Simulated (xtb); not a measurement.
# Geometry relaxation, with input and output: C₃H₆B₂ (part 1 of 3)

The run: geometry relaxation of C₃H₆B₂, SMILES BC1=CCB1. Method and program: GFN2-xTB (xtb 6.7.1).

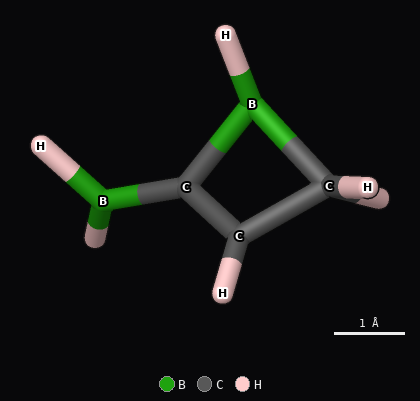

The starting structure (stick view, seen at a tilt).

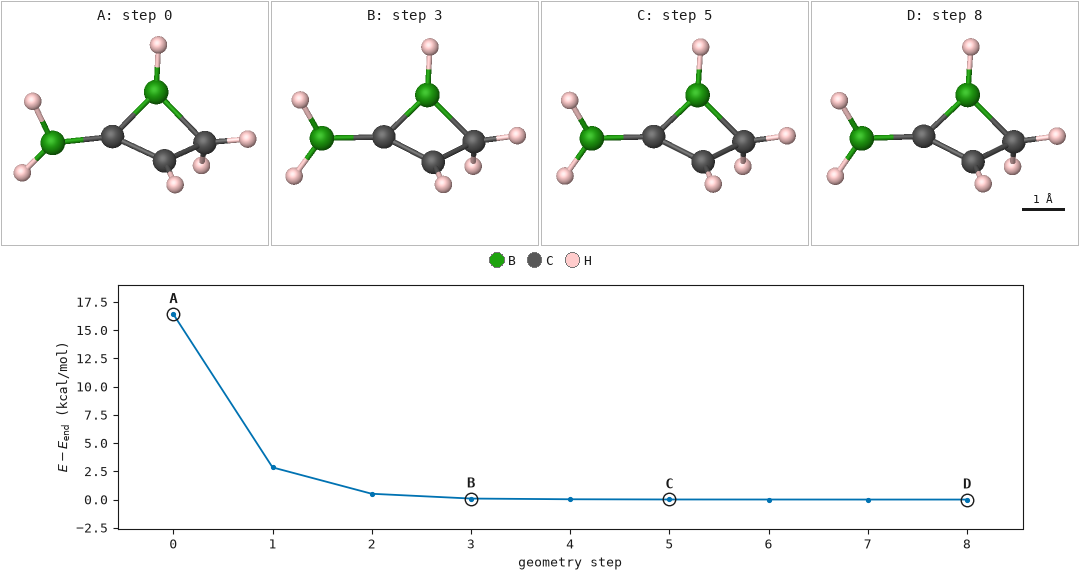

Frames of the relaxation (ball-and-stick view, seen at a tilt) above the curves, on which the letters mark them (steps are counted from 0).

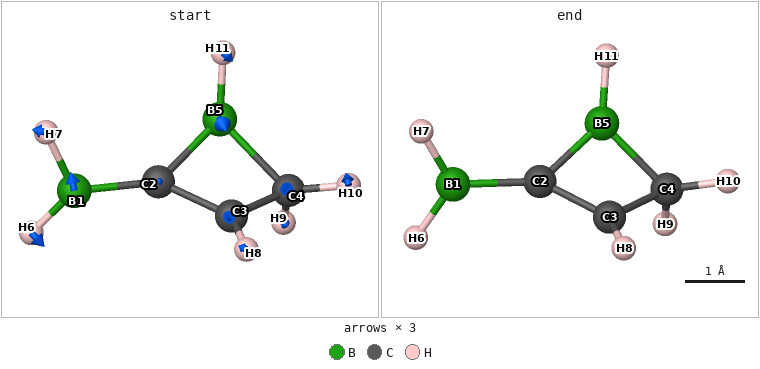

Before (left) and after (right) the relaxation, at one scale (ball-and-stick view, seen at a tilt). The blue arrows give the displacements, magnified 3 times. The energy falls by 16.4 kcal/mol in 8 geometry steps. The largest move after the best rigid fit is that of B5, 0.14 Å. Largest moves by element: B 0.14 Å, H 0.11 Å, C 0.09 Å. Among the contacts that change: C4–B5 1.683 → 1.584 Å, C2–B5 1.621 → 1.535 Å, C4–H9 1.161 → 1.084 Å, B1–H6 1.104 → 1.172 Å. Among the angles that change: B5–C4–H9 106.1° → 117.2°, C2–B1–H6 130.4° → 120.0°, C2–B1–H7 112.0° → 120.2°. (Atoms are counted from 1 in the order of the input.)

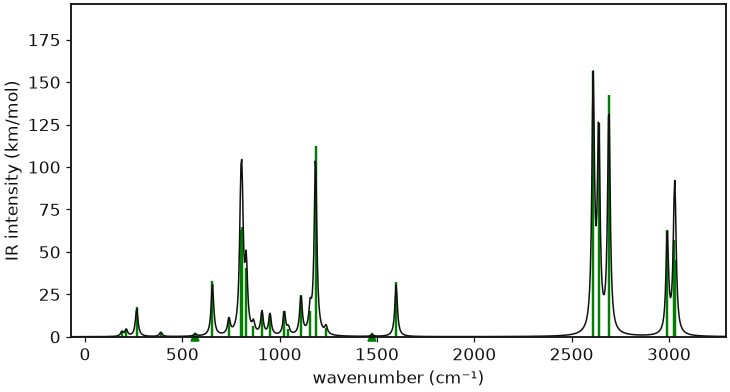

Harmonic infrared spectrum, unscaled: sticks (degenerate modes added up, dark ones marked on the axis) with a Lorentzian envelope of 16 cm⁻¹ full width, scaled to the tallest stick. 27 modes from 190 to 3032 cm⁻¹, none imaginary. The strongest line is at 2611 cm⁻¹ (157 km/mol).

The input that produced these results follows, with the program's output.

### The input (mol.coord)
```
$coord
     -3.844307649849     -0.414057891167      0.747329990506  b
     -1.151447922257     -0.122510944659      0.209211579257  c
      1.133174270632      0.553595268209      1.484549946245  c
      3.173946204399     -0.340245188739     -0.165936851003  c
      0.756873107435      0.168147830569     -2.168309549918  b
     -4.885697922607     -2.002675055095      1.610178939010  h
     -5.122688475897      1.045698848323     -0.466573380170  h
      1.437590252048      1.542621230055      3.155899319909  h
      3.496409070305     -2.511086971664     -0.140652315456  h
      4.953047761689      0.576328673488     -0.125288842063  h
      0.508015074083      1.607835678615     -3.816509778555  h
$end
```

### File input.inp
```
$chrg 0
$spin 0
$end
```

Launched with:
```bash
xtb mol.coord --ohess normal --input input.inp --gfn 2 > xtb.out
```

### What the program printed
```
* xtb version 6.7.1
   ID    Z sym.   atoms
    1    5 b      1, 5
    2    6 c      2-4
    3    1 h      6-11

           -------------------------------------------------
          |                Calculation Setup                |
           -------------------------------------------------

          program call               : xtb mol.coord --ohess normal --input input.inp --gfn 2
          coordinate file            : mol.coord
          omp threads                :                     1

           -------------------------------------------------
          |                 G F N 2 - x T B                 |
           -------------------------------------------------

      * Hamiltonian:
        H0-scaling (s, p, d)           1.850000    2.230000    2.230000
        zeta-weighting                 0.500000
      * Dispersion:
        s8                             2.700000
        a1                             0.520000
        a2                             5.000000
        s9                             5.000000
      * Repulsion:
        kExp                           1.500000    1.000000
        rExp                           1.000000
      * Coulomb:
        alpha                          2.000000
        third order                    shell-resolved
        anisotropic                    true
        a3                             3.000000
        a5                             4.000000
        cn-shift                       1.200000
        cn-exp                         4.000000
        max-rad                        5.000000

          ...................................................
          :                      SETUP                      :
          :.................................................:
          :  # basis functions                  26          :
          :  # atomic orbitals                  26          :
          :  # shells                           16          :
          :  # electrons                        24          :
          :  max. iterations                   250          :
          :  Hamiltonian                  GFN2-xTB          :
          :  restarted?                      false          :
          :  GBSA solvation                  false          :
          :  PC potential                    false          :
          :  electronic temp.          300.0000000     K    :
          :  accuracy                    1.0000000          :
          :  -> integral cutoff          0.2500000E+02      :
          :  -> integral neglect         0.1000000E-07      :
          :  -> SCF convergence          0.1000000E-05 Eh   :
          :  -> wf. convergence          0.1000000E-03 e    :
          :  Broyden damping             0.4000000          :
          :  net charge                          0          :
          :  unpaired electrons                  0          :
          ...................................................

 iter      E             dE          RMSdq      gap      omega  full diag
   1    -11.7322398 -0.117322E+02  0.986E+00    3.58       0.0  T
   2    -11.7980594 -0.658196E-01  0.769E+00    2.17       1.0  T
   3    -11.8279230 -0.298636E-01  0.465E+00    2.85       1.0  T
   4    -11.9941843 -0.166261E+00  0.166E+00    2.92       1.0  T
   5    -12.0201925 -0.260082E-01  0.867E-01    2.99       1.0  T
   6    -12.0213198 -0.112731E-02  0.391E-01    3.09       1.0  T
   7    -12.0217768 -0.457006E-03  0.154E-01    2.99       1.0  T
   8    -12.0218593 -0.824780E-04  0.746E-02    3.01       1.0  T
   9    -12.0218824 -0.231536E-04  0.279E-02    3.01       1.1  T
  10    -12.0218848 -0.234294E-05  0.169E-02    3.01       1.8  T
  11    -12.0218855 -0.701731E-06  0.325E-03    3.01       9.3  T
  12    -12.0218855  0.159202E-07  0.226E-03    3.01      13.3  T
  13    -12.0218855 -0.496914E-07  0.174E-04    3.01     173.3  T
  14    -12.0218855 -0.321680E-10  0.127E-04    3.01     237.9  T

   *** convergence criteria satisfied after 14 iterations ***

         #    Occupation            Energy/Eh            Energy/eV
      -------------------------------------------------------------
         1        2.0000           -0.6152681             -16.7423
       ...           ...                  ...                  ...
         6        2.0000           -0.4723441             -12.8531
         7        2.0000           -0.4632286             -12.6051
         8        2.0000           -0.4387183             -11.9381
         9        2.0000           -0.4274352             -11.6311
        10        2.0000           -0.4003340             -10.8936
        11        2.0000           -0.3950706             -10.7504
        12        2.0000           -0.3650479              -9.9335 (HOMO)
        13                         -0.2545212              -6.9259 (LUMO)
        14                         -0.2268791              -6.1737
        15                         -0.1914996              -5.2110
        16                          0.0310860               0.8459
        17                          0.0966713               2.6306
       ...                                ...                  ...
        26                          0.6838299              18.6080
      -------------------------------------------------------------
                  HL-Gap            0.1105267 Eh            3.0076 eV
             Fermi-level           -0.3097845 Eh           -8.4297 eV

 SCC (total)                   0 d,  0 h,  0 min,  0.050 sec
 SCC setup                      ...        0 min,  0.000 sec (  0.282%)
 Dispersion                     ...        0 min,  0.000 sec (  0.184%)
 classical contributions        ...        0 min,  0.000 sec (  0.060%)
 integral evaluation            ...        0 min,  0.004 sec (  8.394%)
 iterations                     ...        0 min,  0.025 sec ( 50.253%)
 molecular gradient             ...        0 min,  0.020 sec ( 40.382%)
 printout                       ...        0 min,  0.000 sec (  0.382%)

         :::::::::::::::::::::::::::::::::::::::::::::::::::::
         ::                     SUMMARY                     ::
         :::::::::::::::::::::::::::::::::::::::::::::::::::::
         :: total energy             -11.837450877102 Eh    ::
         :: gradient norm              0.164499696887 Eh/a0 ::
         :: HOMO-LUMO gap              3.007584790801 eV    ::
         ::.................................................::
         :: SCC energy               -12.021881955978 Eh    ::
         :: -> isotropic ES            0.038745304847 Eh    ::
         :: -> anisotropic ES          0.005952954050 Eh    ::
         :: -> anisotropic XC          0.005648516792 Eh    ::
         :: -> dispersion             -0.005344612744 Eh    ::
         :: repulsion energy           0.184431078876 Eh    ::
         :: add. restraining           0.000000000000 Eh    ::
         :: total charge              -0.000000000000 e     ::
         :::::::::::::::::::::::::::::::::::::::::::::::::::::

      -----------------------------------------------------------
     |                   =====================                   |
     |                        A N C O P T                        |
     |                   =====================                   |
     |               Approximate Normal Coordinate               |
     |                Rational Function Optimizer                |
      -----------------------------------------------------------
      -----------------------------------------------------------
     |                   =====================                   |
     |                        A N C O P T                        |
     |                   =====================                   |
     |               Approximate Normal Coordinate               |
     |                Rational Function Optimizer                |
      -----------------------------------------------------------

          ...................................................
          :                      SETUP                      :
          :.................................................:
          :   optimization level            normal          :
          :   max. optcycles                   200          :
          :   ANC micro-cycles                  20          :
          :   degrees of freedom                27          :
          :.................................................:
          :   RF solver                   davidson          :
          :   write xtbopt.log                true          :
          :   linear?                        false          :
          :   energy convergence         0.5000000E-05 Eh   :
          :   grad. convergence          0.1000000E-02 Eh/α :
          :   maxmium RF displ.          1.0000000          :
          :   Hlow (freq-cutoff)         0.1000000E-01      :
          :   Hmax (freq-cutoff)         5.0000000          :
          :   S6 in model hess.         20.0000000          :
          ...................................................

generating ANC from exact Hessian ...
Using Lindh-Hessian (1995)
 Shifting diagonal of input Hessian by    5.8777031562105503E-003
 Lowest  eigenvalues of input Hessian
    0.000000    0.000000    0.000000    0.000000    0.000000    0.000000
    0.010000    0.011729    0.016829    0.023269    0.032517    0.034342
    0.045022    0.062059    0.064126    0.082788    0.091024    0.115788
 Highest eigenvalues
    0.882666    0.949683    1.038696    1.294815    1.536359    1.713329

........................................................................
.............................. CYCLE    1 ..............................
........................................................................

 iter      E             dE          RMSdq      gap      omega  full diag
   1    -12.0218855 -0.120219E+02  0.201E-05    3.01       0.0  T
   2    -12.0218855  0.408562E-12  0.140E-05    3.01    2153.8  T
   3    -12.0218855 -0.219380E-11  0.877E-06    3.01    3437.1  T
     SCC iter.                  ...        0 min,  0.048 sec
     gradient                   ...        0 min,  0.017 sec
 * total energy  :   -11.8374509 Eh     change       -0.1818474E-09 Eh
   gradient norm :     0.1644996 Eh/α   predicted     0.0000000E+00 (-100.00%)
   displ. norm   :     0.3198918 α      lambda       -0.3237489E-01
   maximum displ.:     0.1372656 α      in ANC's #8, #13, #11, ...

........................................................................
.............................. CYCLE    2 ..............................
........................................................................

 iter      E             dE          RMSdq      gap      omega  full diag
   1    -12.0429944 -0.120430E+02  0.789E-01    3.28       0.0  T
   2    -12.0431291 -0.134778E-03  0.490E-01    3.31       1.0  T
   3    -12.0423741  0.754993E-03  0.344E-01    3.28       1.0  T
   4    -12.0433383 -0.964188E-03  0.562E-02    3.30       1.0  T
   5    -12.0433641 -0.258124E-04  0.195E-02    3.30       1.5  T
   6    -12.0433643 -0.201192E-06  0.711E-03    3.30       4.2  T
   7    -12.0433644 -0.820999E-07  0.304E-03    3.30       9.9  T
   8    -12.0433645 -0.607756E-07  0.125E-03    3.30      24.1  T
   9    -12.0433645 -0.119941E-07  0.756E-04    3.30      39.9  T
  10    -12.0433645 -0.496828E-08  0.123E-04    3.30     246.1  T
     SCC iter.                  ...        0 min,  0.048 sec
     gradient                   ...        0 min,  0.007 sec
 * total energy  :   -11.8590799 Eh     change       -0.2162901E-01 Eh
   gradient norm :     0.0601098 Eh/α   predicted    -0.1784391E-01 ( -17.50%)
   displ. norm   :     0.3055719 α      lambda       -0.9473589E-02
   maximum displ.:     0.1513105 α      in ANC's #1, #6, #2, ...

........................................................................
.............................. CYCLE    3 ..............................
........................................................................
```

Run time: the xtb run behind this (11 atoms in its input) took 2.3 s of wall time on one thread of Intel Xeon at 2.5 GHz (Skylake/Cascade Lake). The host was shared with other jobs.
